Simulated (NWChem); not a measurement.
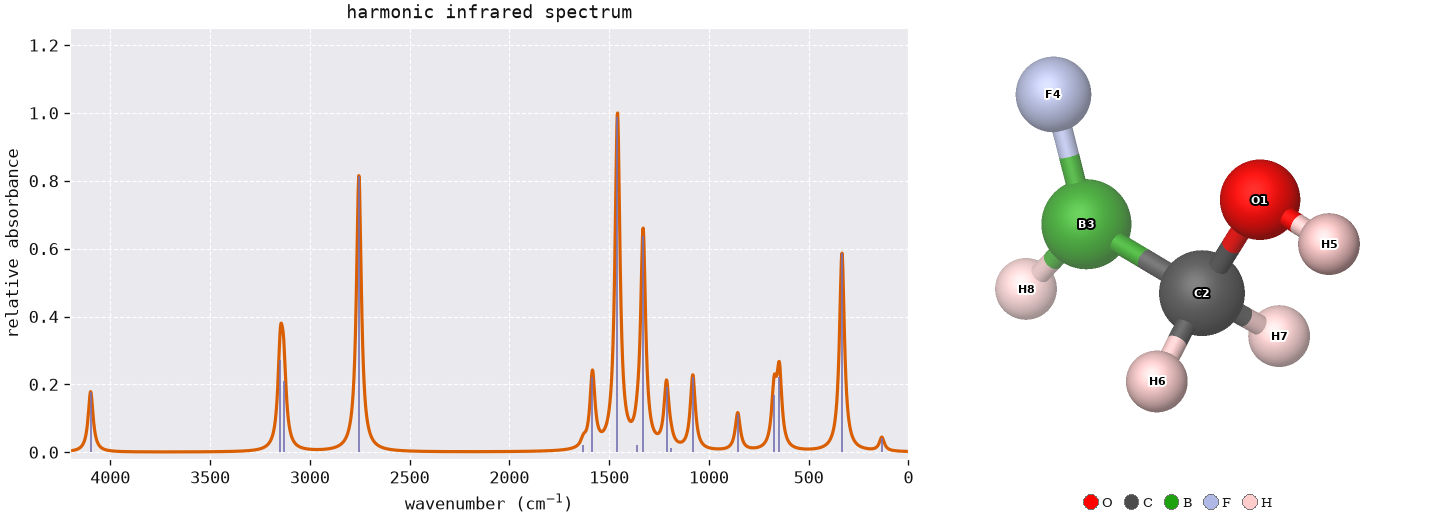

Infrared spectrum of CH₄BFO, SMILES OCBF. Unscaled harmonic wavenumbers and double-harmonic intensities, HF/6-31G(d) with NWChem, at a geometry relaxed at this level, isolated molecule. Lorentzian lines of 30 cm⁻¹ full width. Close modes add up in the curve.

Question: Which lines are the most intense?

Answer: 1458.0 cm⁻¹ (237.2 km/mol), 2753.9 cm⁻¹ (195.6 km/mol) and 1329.6 cm⁻¹ (153.1 km/mol).

Question: Which is the highest mode?

Answer: 4098.2 cm⁻¹ (42.9 km/mol).

Question: List the modes.

Answer:
```tsv
cm⁻¹	km/mol
133.2	9.7
217.0	0.1
333.1	140.8
646.7	53.1
672.7	40.3
855.2	26.8
1080.4	53.0
1190.2	3.3
1212.2	45.9
1329.6	153.1
1358.0	5.2
1458.0	237.2
1583.2	53.6
1628.4	5.3
2753.9	195.6
3130.8	50.3
3147.1	65.2
4098.2	42.9
```

Note: double-zeta basis; one conformer of a flexible molecule; Hartree-Fock puts harmonic wavenumbers well above measured bands, often by about a tenth and by far more where static correlation matters.

The NWChem run behind this (8 atoms in its input) took 43 s of wall time on one thread of AMD EPYC 9R45 (Zen 5). Command: `nwchem ch4bfo.nw > ch4bfo.out`. The host was shared, so the time is rough.
